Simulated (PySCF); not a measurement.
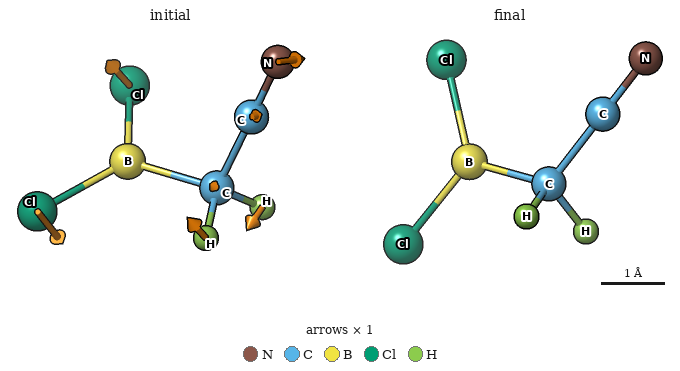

The structure of C₂H₂BCl₂N before (left) and after (right) a relaxation, at one scale. The orange arrows give the displacements, at their true length.

The picture is a ball-and-stick view, seen at a tilt.

The start comes from GFN2-xTB. Its atoms were then displaced at random by about 0.01 Å.

All numbers below come from PBE0-D3(BJ)/def2-SVP geometry optimisation, gas phase in PySCF. 

Q: Summarise the run.

A: Over 17 geometry steps the energy falls by 27.4 kJ/mol. The atom that moves furthest after the best rigid fit is a Cl atom (1.12 Å). By element the largest moves are Cl 1.12 Å, N 0.63 Å, H 0.58 Å, C 0.26 Å, B 0.03 Å. Some distances before and after: B–C 1.657 → 1.580 Å, B–Cl 1.696 → 1.747 Å, C–N 1.116 → 1.157 Å, C–H 1.081 → 1.105 Å. Bond angles that change, for instance: C–C–B 110.5° → 116.5°, H–C–H 110.4° → 104.9°, C–B–Cl 118.7° → 122.6°. Among other motions, groups turn about B–C by about 60°.

Time and hardware: the PBE0-D3(BJ)/def2-SVP geometry optimisation behind this (8 atoms in its input) took 2 min of wall time on one thread of Arm Neoverse N1, with a peak memory of 0.42 GiB. The host was shared, so the time is rough.
